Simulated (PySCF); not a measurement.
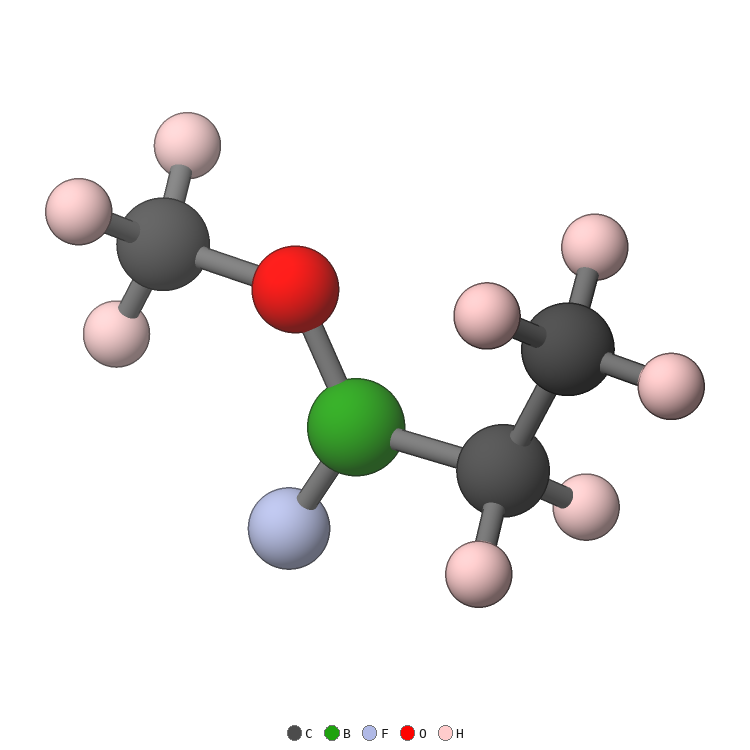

The computed structure is the end point of a PBE0-D3(BJ)/def2-SVP optimisation. No frequency run is at hand to confirm it as a minimum. Method: LDA/pcSseg-1, gas phase (PySCF 2.14.0).

> Give the dipole moment at this level.

1.07 D.

> Estimate the LUMO energy (Kohn–Sham orbital).

−0.17 eV.

> Give the HOMO energy (Kohn–Sham orbital) at this level.

−7.50 eV.

Cost: the LDA/pcSseg-1 NMR shielding run behind this (14 atoms in its input) took 12 s (wall time) on one thread of Arm Neoverse V2, with a peak memory of 0.72 GiB. The host was shared with other jobs.
